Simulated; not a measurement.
**Co3Ir: geometry relaxation (part 1 of 3)**

Co3Ir (P6/mmm, 4 atoms in the cell), computed with DFT PBE, scalar-relativistic, plane waves, PAW, spin-polarised.

The structure was made by a generator, so it may or may not be a known phase. Figures and captions count atoms from 1; the log counts them from 0 in places.

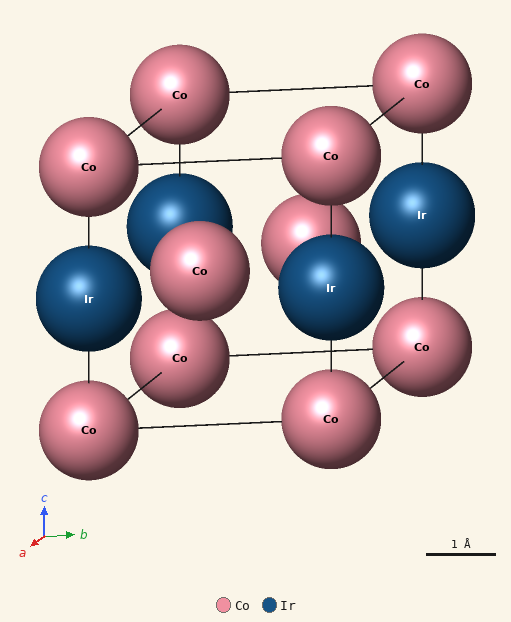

The starting structure (spheres-only view of the cell of the calculation, seen at an oblique angle). An atom can appear more than once, as a periodic image.

The input
```yaml
crystal:
  lattice:
    - [3.57065571, 0.0, 0.0]
    - [-1.78532785, 3.09227855, 0.0]
    - [0.0, 0.0, 4.05085086]
  atoms:
    - { symbol: Co, position: [0.33333333, 0.66666667, 0.5], spin: 3.0 }
    - { symbol: Co, position: [0.66666667, 0.33333333, 0.5], spin: 3.0 }
    - { symbol: Co, position: [0.0, 0.0, 0.0], spin: 3.0 }
    - { symbol: Ir, position: [0.0, 0.0, 0.5] }
basis:
  ecutwfc: 420
kpoints:
  mp_grid: { grid: [6, 6, 4] }
hamiltonian:
  xc: pbe
scf:
  occupations: { method: gaussian, width: 0.1 }
  lower_state_search: "off"
output:
  forces: true
  stress: true
  eigenvalues: true
  populations: true
magnetization:
  spin_polarized: true
relax:
  adjacent_minimum: "off"
  f_tol: 0.04
  max_steps: 70
  cell: { stress_tol: 0.4 }
```

Command:
```bash
dft run input.yaml --threads 1 --pin off --max-ram 2560MiB --backend cpu --events-out ev --progress --plain --runs-dir out
```

Output
```
Engine: dft, x86_64-unknown-linux-gnu
Pseudopotentials: kind: paw
Pseudopotential: Co, paw, valence charge 17, recommended cutoff 420 eV (normal), Co.paw
Pseudopotential: Ir, paw, valence charge 17, recommended cutoff 420 eV (normal), Ir.paw
Functional definition: PBE
  parameter kappa = 0.804
  parameter beta = 0.06672455060314922
  exchange = pbe_x(kappa = kappa, mu = beta*pi^2/3)
  correlation = pbe_c(beta = beta)
Crystal: 4 atoms, lattice volume = 44.727 Å³
Basis set: ecut = 420 eV, 859 PW (Γ), exchange–correlation on 48×48×60 points (8 copies of the dense FFT grid, shifted against one another)
Bands: 47, of which v1, the nominal top of the filled ones, is band 34 counted from 1 (33 counted from 0)
Symmetry: 24 space group operations
Space group: P6/mmm (ITA 191), of the structure as read, at distance tolerance 3.5e-5 Å
Magnetic group: BNS 191.233 (UNI 1463), of the structure as read, at distance tolerance 3.5e-5 Å
k-points: 21 of 144
Non-local potential: Co, projectors of the file, l = 0: 3, l = 1: 2, l = 2: 3, l = 3: 1
Non-local potential: Ir, projectors of the file, l = 0: 3, l = 1: 2, l = 2: 2, l = 3: 1
PAW form: soft (Blöchl's): semilocal exchange-correlation on the pseudo side does not see the compensation charge
PAW one-centre angular grid: Co, 590 points (default); XC on 64 Gauss nodes
PAW one-centre angular grid: Ir, 590 points (default); XC on 64 Gauss nodes
Initial density: superposition of atomic densities (chi_scale 0.1, normalization cell)
Starting moments: Σ|m| = 9 μB on 3 of 4 sites
Initial wavefunctions: pseudopotential atomic-orbital guess
Functional: x = pbe(κ = 0.804, μ = 0.2195149727645171), c = pbe(β = 0.06672455060314922)
SCF iter   1: F=—  HF=-27299.545232 eV  |F-HF|=—  |Δ(HF+E_count)|=         —  Δρ=2.92e-1 (↑1.07e-1 ↓2.92e-1)  dr2=3.45e1  dr2_m=1.32e1  M=5.328 μB ∫|m|=5.381 μB  β_m=0.30  ethr=3.10e-3  ⟨swp⟩=6.8  Hψ=7978  notcnv=0  defer=12
preconditioner: auto → Kerker (q_TF=auto, 2.926 Å⁻¹)  [metal: Δε(μ)=0.021 eV  Ē_g=12.588 eV  σ=0.100 eV  W_gap=0.12  n_scr=20 (ndim 8)  ℏωp=33.3 eV  f_vac=0.000  D(μ)=3.60/eV (n_scr^D=40)]
spin=Collinear: Kerker preconditioning applied to the charge; magnetization (m = ρ↑ − ρ↓) channel mixes plain (no charge-response kernel on spin).
SCF iter   2: F=—  HF=-27301.087452 eV  |F-HF|=—  |Δ(HF+E_count)|=    1.54e0  Δρ=3.39e-1 (↑1.76e-1 ↓3.39e-1)  dr2=4.99e1  dr2_m=1.41e1  M=4.933 μB ∫|m|=5.023 μB  β_m=0.30  ethr=3.10e-3  ⟨swp⟩=3.1  Hψ=4389  notcnv=0  defer=200
SCF iter   3: F=—  HF=-27298.211530 eV  |F-HF|=—  |Δ(HF+E_count)|=    2.88e0  Δρ=1.52e-1 (↑1.26e-1 ↓1.52e-1)  dr2=4.23e0  dr2_m=7.52e0  M=5.622 μB ∫|m|=5.705 μB  β_m=0.30  ethr=3.10e-3  ⟨swp⟩=3.0  Hψ=4155  notcnv=0  defer=206
SCF iter   4: F=—  HF=-27297.866488 eV  |F-HF|=—  |Δ(HF+E_count)|=   3.45e-1  Δρ=1.51e-1 (↑1.34e-1 ↓1.51e-1)  dr2=5.83e-1  dr2_m=8.19e0  M=5.185 μB ∫|m|=5.315 μB  β_m=0.30  ethr=3.10e-3  ⟨swp⟩=2.1  Hψ=2606  notcnv=0  defer=199
SCF iter   5: F=—  HF=-27298.291265 eV  |F-HF|=—  |Δ(HF+E_count)|=   4.25e-1  Δρ=1.25e-1 (↑1.13e-1 ↓1.25e-1)  dr2=6.73e-1  dr2_m=5.63e0  M=4.795 μB ∫|m|=4.919 μB  β_m=0.30  ethr=8.57e-4  ⟨swp⟩=2.4  Hψ=2775  notcnv=0  defer=199
Mixer restart at iter 5: flushing history
spin-set hold released at iteration 5 (the charge has settled, or the pull on large starting moments outlasts its swing): the magnetisation degrees of freedom join the quasi-Newton model from the next iteration; the mixer history was flushed
SCF iter   6: F=—  HF=-27298.660551 eV  |F-HF|=—  |Δ(HF+E_count)|=   3.69e-1  Δρ=1.09e-1 (↑8.98e-2 ↓1.09e-1)  dr2=1.38e0  dr2_m=3.71e0  M=4.620 μB ∫|m|=4.734 μB  β_m=0.63  ethr=8.57e-4  ⟨swp⟩=2.0  Hψ=2601  notcnv=0  defer=199
SCF iter   7: F=—  HF=-27300.205234 eV  |F-HF|=—  |Δ(HF+E_count)|=    1.54e0  Δρ=2.12e-1 (↑1.02e-1 ↓2.12e-1)  dr2=2.60e1  dr2_m=4.41e0  M=3.578 μB ∫|m|=3.716 μB  β_m=0.26  ethr=8.57e-4  ⟨swp⟩=3.1  Hψ=3891  notcnv=0  defer=198  recentre
SCF iter   8: F=—  HF=-27299.121726 eV  |F-HF|=—  |Δ(HF+E_count)|=    1.08e0  Δρ=9.16e-2 (↑6.90e-2 ↓9.16e-2)  dr2=1.72e0  dr2_m=2.21e0  M=3.651 μB ∫|m|=3.766 μB  β_m=0.29  ethr=8.57e-4  ⟨swp⟩=3.0  Hψ=4205  notcnv=0  defer=199
SCF iter   9: F=—  HF=-27299.502066 eV  |F-HF|=—  |Δ(HF+E_count)|=   3.80e-1  Δρ=5.73e-2 (↑4.40e-2 ↓5.73e-2)  dr2=9.99e-1  dr2_m=7.92e-1  M=2.029 μB ∫|m|=2.159 μB  β_m=0.72  ethr=8.57e-4  ⟨swp⟩=2.1  Hψ=2909  notcnv=0  defer=218
SCF iter  10: F=—  HF=-27299.609763 eV  |F-HF|=—  |Δ(HF+E_count)|=   1.08e-1  Δρ=2.60e-2 (↑2.60e-2 ↓2.17e-2)  dr2=6.79e-2  dr2_m=1.95e-1  M=1.007 μB ∫|m|=1.120 μB  β_m=0.86  ethr=8.57e-4  ⟨swp⟩=2.0  Hψ=2485  notcnv=0  defer=218
SCF iter  11: F=—  HF=-27299.651023 eV  |F-HF|=—  |Δ(HF+E_count)|=   4.13e-2  Δρ=2.50e-2 (↑6.37e-3 ↓2.50e-2)  dr2=2.48e-1  dr2_m=8.00e-2  M=0.679 μB ∫|m|=0.741 μB  β_m=0.93  ethr=9.98e-5  ⟨swp⟩=2.3  Hψ=3540  notcnv=0  defer=220
SCF iter  12: F=—  HF=-27299.646039 eV  |F-HF|=—  |Δ(HF+E_count)|=   4.98e-3  Δρ=8.56e-3 (↑3.78e-3 ↓8.56e-3)  dr2=1.39e-2  dr2_m=1.48e-2  M=0.588 μB ∫|m|=0.627 μB  β_m=0.95  ethr=9.98e-5  ⟨swp⟩=2.0  Hψ=2315  notcnv=0  defer=220
SCF iter  13: F=—  HF=-27299.647582 eV  |F-HF|=—  |Δ(HF+E_count)|=   1.54e-3  Δρ=6.67e-3 (↑4.28e-3 ↓6.67e-3)  dr2=5.65e-3  dr2_m=1.03e-2  M=0.654 μB ∫|m|=0.688 μB  β_m=0.98  ethr=2.04e-5  ⟨swp⟩=1.0  Hψ=2042  notcnv=0  defer=224
SCF iter  14: F=—  HF=-27299.648442 eV  |F-HF|=—  |Δ(HF+E_count)|=   8.61e-4  Δρ=4.33e-3 (↑4.33e-3 ↓1.70e-3)  dr2=1.03e-2  dr2_m=1.61e-3  M=0.619 μB ∫|m|=0.648 μB  β_m=0.99  ethr=8.30e-6  ⟨swp⟩=2.1  Hψ=2593  notcnv=0  defer=224
SCF iter  15: F=—  HF=-27299.649588 eV  |F-HF|=—  |Δ(HF+E_count)|=   1.15e-3  Δρ=2.72e-3 (↑2.41e-3 ↓2.72e-3)  dr2=1.16e-2  dr2_m=1.54e-4  M=0.613 μB ∫|m|=0.639 μB  β_m=0.91  ethr=8.30e-6  ⟨swp⟩=2.0  Hψ=2164  notcnv=0  defer=224
SCF iter  16: F=—  HF=-27299.649298 eV  |F-HF|=—  |Δ(HF+E_count)|=   2.91e-4  Δρ=2.46e-3 (↑1.31e-3 ↓2.46e-3)  dr2=4.82e-3  dr2_m=2.36e-4  M=0.579 μB ∫|m|=0.604 μB  β_m=0.95  ethr=8.30e-6  ⟨swp⟩=1.6  Hψ=1988  notcnv=0  defer=224
SCF iter  17: F=—  HF=-27299.649209 eV  |F-HF|=—  |Δ(HF+E_count)|=   8.83e-5  Δρ=6.89e-4 (↑5.00e-4 ↓6.89e-4)  dr2=1.36e-4  dr2_m=9.39e-5  M=0.573 μB ∫|m|=0.597 μB  β_m=0.98  ethr=7.09e-6  ⟨swp⟩=1.1  Hψ=1912  notcnv=0  defer=224
SCF iter  18: F=—  HF=-27299.649432 eV  |F-HF|=—  |Δ(HF+E_count)|=   2.23e-4  Δρ=1.89e-3 (↑1.63e-3 ↓1.89e-3)  dr2=4.79e-3  dr2_m=1.45e-5  M=0.566 μB ∫|m|=0.589 μB  β_m=0.98  ethr=2.00e-7  ⟨swp⟩=2.4  Hψ=3311  notcnv=0  defer=224
SCF iter  19: F=—  HF=-27299.649250 eV  |F-HF|=—  |Δ(HF+E_count)|=   1.82e-4  Δρ=6.33e-4 (↑6.33e-4 ↓5.65e-4)  dr2=5.03e-4  dr2_m=2.22e-5  M=0.558 μB ∫|m|=0.581 μB  β_m=0.99  ethr=2.00e-7  ⟨swp⟩=2.1  Hψ=2574  notcnv=0  defer=224
SCF iter  20: F=—  HF=-27299.649293 eV  |F-HF|=—  |Δ(HF+E_count)|=   4.34e-5  Δρ=3.71e-4 (↑3.71e-4 ↓3.33e-4)  dr2=1.28e-4  dr2_m=1.56e-5  M=0.528 μB ∫|m|=0.549 μB  β_m=0.33  ethr=2.00e-7  ⟨swp⟩=2.0  Hψ=2440  notcnv=0  defer=224
SCF iter  21: F=—  HF=-27299.649315 eV  |F-HF|=—  |Δ(HF+E_count)|=   2.17e-5  Δρ=5.79e-4 (↑3.21e-4 ↓5.79e-4)  dr2=2.82e-4  dr2_m=1.84e-5  M=0.501 μB ∫|m|=0.521 μB  β_m=0.67  ethr=1.89e-7  ⟨swp⟩=2.0  Hψ=2254  notcnv=0  defer=224
SCF iter  22: F=—  HF=-27299.649325 eV  |F-HF|=—  |Δ(HF+E_count)|=   9.81e-6  Δρ=1.99e-4 (↑8.03e-5 ↓1.99e-4)  dr2=8.18e-6  dr2_m=7.08e-6  M=0.484 μB ∫|m|=0.503 μB  β_m=0.30  ethr=1.89e-7  ⟨swp⟩=1.8  Hψ=2027  notcnv=0  defer=224
SCF iter  23: F=—  HF=-27299.649264 eV  |F-HF|=—  |Δ(HF+E_count)|=   6.10e-5  Δρ=1.32e-4 (↑9.69e-5 ↓1.32e-4)  dr2=1.61e-6  dr2_m=4.86e-6  M=0.466 μB ∫|m|=0.484 μB  β_m=0.30  ethr=1.20e-8  ⟨swp⟩=2.6  Hψ=3087  notcnv=0  defer=224
SCF iter  24: F=—  HF=-27299.649285 eV  |F-HF|=—  |Δ(HF+E_count)|=   2.09e-5  Δρ=1.25e-4 (↑9.38e-5 ↓1.25e-4)  dr2=1.02e-6  dr2_m=4.55e-6  M=0.429 μB ∫|m|=0.446 μB  β_m=0.36  ethr=2.36e-9  ⟨swp⟩=3.1  Hψ=3898  notcnv=0  defer=224
SCF iter  25: F=—  HF=-27299.649320 eV  |F-HF|=—  |Δ(HF+E_count)|=   3.46e-5  Δρ=1.89e-4 (↑1.89e-4 ↓1.66e-4)  dr2=2.35e-5  dr2_m=6.89e-6  M=0.374 μB ∫|m|=0.389 μB  β_m=0.87  ethr=1.51e-9  ⟨swp⟩=3.9  Hψ=4292  notcnv=0  defer=224  recentre
SCF iter  26: F=—  HF=-27299.649324 eV  |F-HF|=—  |Δ(HF+E_count)|=   4.93e-6  Δρ=2.47e-4 (↑2.47e-4 ↓2.00e-4)  dr2=5.29e-5  dr2_m=7.21e-6  M=0.370 μB ∫|m|=0.384 μB  β_m=0.27  ethr=1.51e-9  ⟨swp⟩=2.4  Hψ=2940  notcnv=0  defer=224
SCF iter  27: F=—  HF=-27299.649300 eV  |F-HF|=—  |Δ(HF+E_count)|=   2.40e-5  Δρ=1.76e-4 (↑1.76e-4 ↓1.41e-4)  dr2=1.80e-5  dr2_m=5.69e-6  M=0.404 μB ∫|m|=0.420 μB  β_m=0.32  ethr=1.51e-9  ⟨swp⟩=3.4  Hψ=3927  notcnv=0  defer=224
SCF iter  28: F=—  HF=-27299.649265 eV  |F-HF|=—  |Δ(HF+E_count)|=   3.53e-5  Δρ=1.76e-4 (↑1.76e-4 ↓1.36e-4)  dr2=2.31e-5  dr2_m=4.19e-6  M=0.466 μB ∫|m|=0.485 μB  β_m=0.74  ethr=1.51e-9  ⟨swp⟩=4.0  Hψ=4392  notcnv=0  defer=224
SCF iter  29: F=—  HF=-27299.649244 eV  |F-HF|=—  |Δ(HF+E_count)|=   2.11e-5  Δρ=2.22e-4 (↑2.22e-4 ↓1.83e-4)  dr2=3.75e-5  dr2_m=7.28e-6  M=0.497 μB ∫|m|=0.517 μB  β_m=0.02  ethr=1.51e-9  ⟨swp⟩=3.1  Hψ=3911  notcnv=0  defer=224
SCF iter  30: F=—  HF=-27299.649257 eV  |F-HF|=—  |Δ(HF+E_count)|=   1.30e-5  Δρ=1.69e-4 (↑1.69e-4 ↓1.04e-4)  dr2=1.19e-5  dr2_m=4.21e-6  M=0.479 μB ∫|m|=0.498 μB  β_m=0.42  ethr=1.51e-9  ⟨swp⟩=3.0  Hψ=3760  notcnv=0  defer=224
SCF iter  31: F=—  HF=-27299.649323 eV  |F-HF|=—  |Δ(HF+E_count)|=   6.55e-5  Δρ=2.20e-4 (↑2.20e-4 ↓1.58e-4)  dr2=3.39e-5  dr2_m=6.46e-6  M=0.372 μB ∫|m|=0.386 μB  β_m=0.71  ethr=1.51e-9  ⟨swp⟩=4.0  Hψ=4991  notcnv=0  defer=224
SCF iter  32: F=—  HF=-27299.649285 eV  |F-HF|=—  |Δ(HF+E_count)|=   3.75e-5  Δρ=1.84e-4 (↑1.84e-4 ↓1.28e-4)  dr2=2.60e-5  dr2_m=3.56e-6  M=0.432 μB ∫|m|=0.449 μB  β_m=0.36  ethr=1.51e-9  ⟨swp⟩=3.9  Hψ=4398  notcnv=0  defer=224
SCF iter  33: F=—  HF=-27299.649329 eV  |F-HF|=—  |Δ(HF+E_count)|=   4.41e-5  Δρ=2.34e-4 (↑2.34e-4 ↓1.65e-4)  dr2=3.69e-5  dr2_m=7.48e-6  M=0.363 μB ∫|m|=0.377 μB  β_m=0.22  ethr=1.51e-9  ⟨swp⟩=4.0  Hψ=4564  notcnv=0  defer=224
SCF iter  34: F=—  HF=-27299.649282 eV  |F-HF|=—  |Δ(HF+E_count)|=   4.71e-5  Δρ=1.71e-4 (↑1.71e-4 ↓1.26e-4)  dr2=2.62e-5  dr2_m=3.20e-6  M=0.437 μB ∫|m|=0.454 μB  β_m=0.06  ethr=1.51e-9  ⟨swp⟩=3.9  Hψ=4632  notcnv=0  defer=224
SCF iter  35: F=—  HF=-27299.649218 eV  |F-HF|=—  |Δ(HF+E_count)|=   6.36e-5  Δρ=3.02e-4 (↑3.02e-4 ↓2.46e-4)  dr2=6.74e-5  dr2_m=1.34e-5  M=0.525 μB ∫|m|=0.546 μB  β_m=0.59  ethr=1.51e-9  ⟨swp⟩=4.0  Hψ=4837  notcnv=0  defer=224  recentre
SCF iter  36: F=—  HF=-27299.649239 eV  |F-HF|=—  |Δ(HF+E_count)|=   2.03e-5  Δρ=2.15e-4 (↑2.15e-4 ↓1.43e-4)  dr2=2.20e-5  dr2_m=7.81e-6  M=0.503 μB ∫|m|=0.523 μB  β_m=0.10  ethr=1.51e-9  ⟨swp⟩=3.0  Hψ=3902  notcnv=0  defer=224
SCF iter  37: F=—  HF=-27299.649293 eV  |F-HF|=—  |Δ(HF+E_count)|=   5.42e-5  Δρ=1.50e-4 (↑1.50e-4 ↓9.17e-5)  dr2=9.93e-6  dr2_m=3.83e-6  M=0.416 μB ∫|m|=0.433 μB  β_m=0.08  ethr=1.51e-9  ⟨swp⟩=4.0  Hψ=4788  notcnv=0  defer=224
SCF iter  38: F=—  HF=-27299.649508 eV  |F-HF|=—  |Δ(HF+E_count)|=   2.15e-4  Δρ=5.80e-4 (↑5.80e-4 ↓5.57e-4)  dr2=4.37e-4  dr2_m=2.50e-5  M=0.208 μB ∫|m|=0.216 μB  β_m=0.04  ethr=1.51e-9  ⟨swp⟩=4.6  Hψ=5469  notcnv=0  defer=224  recentre
SCF iter  39: F=—  HF=-27299.649377 eV  |F-HF|=—  |Δ(HF+E_count)|=   1.31e-4  Δρ=3.46e-4 (↑3.46e-4 ↓2.57e-4)  dr2=1.06e-4  dr2_m=1.23e-5  M=0.311 μB ∫|m|=0.323 μB  β_m=0.15  ethr=1.51e-9  ⟨swp⟩=4.0  Hψ=4992  notcnv=0  defer=224
SCF iter  40: F=—  HF=-27299.649259 eV  |F-HF|=—  |Δ(HF+E_count)|=   1.18e-4  Δρ=1.74e-4 (↑1.74e-4 ↓1.24e-4)  dr2=1.95e-5  dr2_m=4.39e-6  M=0.476 μB ∫|m|=0.495 μB  β_m=0.18  ethr=1.51e-9  ⟨swp⟩=4.4  Hψ=5325  notcnv=0  defer=224
SCF iter  41: F=—  HF=-27299.649342 eV  |F-HF|=—  |Δ(HF+E_count)|=   8.36e-5  Δρ=2.43e-4 (↑2.43e-4 ↓1.71e-4)  dr2=3.76e-5  dr2_m=8.63e-6  M=0.346 μB ∫|m|=0.360 μB  β_m=0.18  ethr=1.51e-9  ⟨swp⟩=4.1  Hψ=5257  notcnv=0  defer=224
SCF iter  42: F=—  HF=-27299.649380 eV  |F-HF|=—  |Δ(HF+E_count)|=   3.82e-5  Δρ=3.01e-4 (↑3.01e-4 ↓2.20e-4)  dr2=6.13e-5  dr2_m=1.30e-5  M=0.306 μB ∫|m|=0.318 μB  β_m=0.18  ethr=1.51e-9  ⟨swp⟩=3.5  Hψ=4094  notcnv=0  defer=224
SCF iter  43: F=—  HF=-27299.649327 eV  |F-HF|=—  |Δ(HF+E_count)|=   5.31e-5  Δρ=2.02e-4 (↑2.02e-4 ↓1.44e-4)  dr2=2.21e-5  dr2_m=6.96e-6  M=0.364 μB ∫|m|=0.379 μB  ethr=1.51e-9  ⟨swp⟩=8.1  Hψ=9986  notcnv=0
Mixer restart at iter 43: flushing history
iteration 43: the SCF's residuals had fallen too slowly under its mixing. It goes on by minimising its free energy, and can end on another state than longer mixing would; under `scf.algorithm: density_mixing` no SCF does so, but by `scf.convergence.dm_fallback`
SCF iter  44: F=—  HF=-27299.649384 eV  |F-HF|=—  |Δ(HF+E_count)|=   5.64e-5  Δρ=2.35e-4 (↑2.35e-4 ↓2.14e-4)  dr2=4.50e-6  dr2_m=1.96e-5  M=0.299 μB ∫|m|=0.311 μB  ethr=1.51e-9  ⟨swp⟩=4.2  Hψ=10219  notcnv=0
SCF iter  45: F=—  HF=-27299.649646 eV  |F-HF|=—  |Δ(HF+E_count)|=   2.62e-4  Δρ=7.40e-5 (↑6.57e-5 ↓7.40e-5)  dr2=1.45e-6  dr2_m=1.52e-6  M=-0.012 μB ∫|m|=0.012 μB  ethr=1.51e-9  ⟨swp⟩=5.0  Hψ=8653  notcnv=0
SCF iter  46: F=—  HF=-27299.649647 eV  |F-HF|=—  |Δ(HF+E_count)|=   1.12e-6  Δρ=4.46e-5 (↑4.21e-5 ↓4.46e-5)  dr2=3.12e-6  dr2_m=1.69e-8  M=-0.003 μB ∫|m|=0.003 μB  ethr=1.51e-9  ⟨swp⟩=2.7  Hψ=5706  notcnv=0
SCF iter  47: F=—  HF=-27299.649647 eV  |F-HF|=—  |Δ(HF+E_count)|=   8.18e-8  Δρ=1.05e-5 (↑8.44e-6 ↓1.05e-5)  dr2=1.26e-7  dr2_m=2.06e-9  M=-0.001 μB ∫|m|=0.001 μB  ethr=1.51e-9  ⟨swp⟩=1.4  Hψ=4423  notcnv=0
SCF iter  48: F=—  HF=-27299.649647 eV  |F-HF|=—  |Δ(HF+E_count)|=   2.09e-9  Δρ=1.95e-6 (↑1.95e-6 ↓1.80e-6)  dr2=3.56e-9  dr2_m=1.94e-10  M=-0.000 μB ∫|m|=0.000 μB  ethr=1.47e-10  ⟨swp⟩=2.6  Hψ=5680  notcnv=0
SCF iter  49: F=-27299.649647 eV  HF=-27299.649647 eV  |F-HF|=2.91e-11  |Δ(HF+E_count)|=  4.47e-10  Δρ=2.14e-7 (↑2.14e-7 ↓1.01e-7)  dr2=4.29e-11  dr2_m=2.59e-12  M=-0.000 μB ∫|m|=0.000 μB  ethr=5.23e-12  ⟨swp⟩=1.3  Hψ=4216  notcnv=0
SCF iter  50: F=-27299.649647 eV  HF=-27299.649647 eV  |F-HF|=2.91e-11  |Δ(HF+E_count)|=  3.64e-12  Δρ=2.13e-7 (↑2.13e-7 ↓1.07e-7)  dr2=4.39e-11  dr2_m=2.45e-12  M=-0.000 μB ∫|m|=0.000 μB  ethr=1.00e-12  ⟨swp⟩=1.0  Hψ=5035  notcnv=0
```

Cost: the PBE cell relaxation behind this (4 atoms in its input) took 76 s on one thread of Intel Xeon 6975P-C (Granite Rapids), with a peak memory of 0.63 GiB. The host was shared, and the program was a development build.
